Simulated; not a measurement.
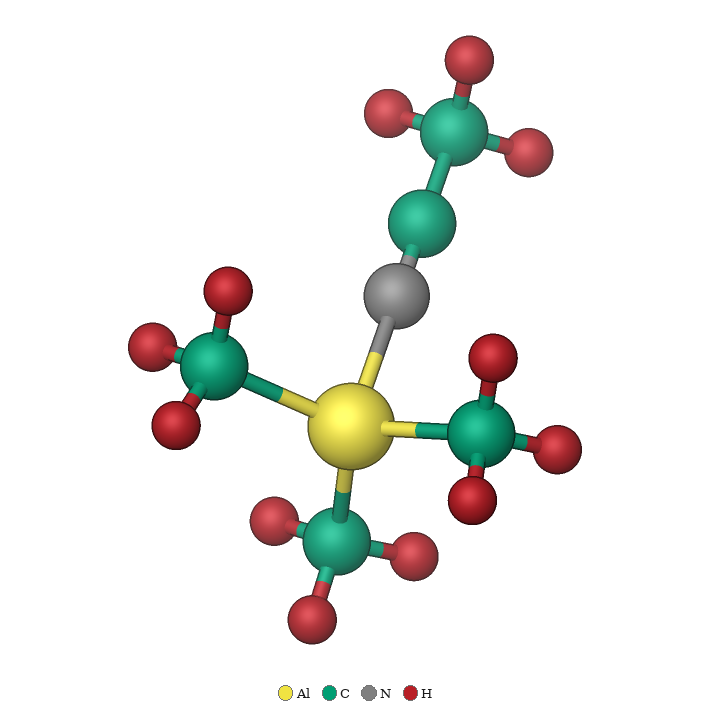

The computed structure is the end point of a PBE0-D4/def2-TZVP optimisation. No frequency run is at hand to confirm it as a minimum. Level of theory: RKS B3LYP-D4/def2-TZVPP.

Computed properties:

The species is C5H12AlN.
- dispersion correction: −57.0 kJ/mol

The B3LYP-D4/def2-TZVPP run behind this (19 atoms in its input) took 5.5 s of wall time on one NVIDIA H100 GPU, with 4 threads of AMD EPYC 7R13. The host and GPU were shared, and the program was a development build.
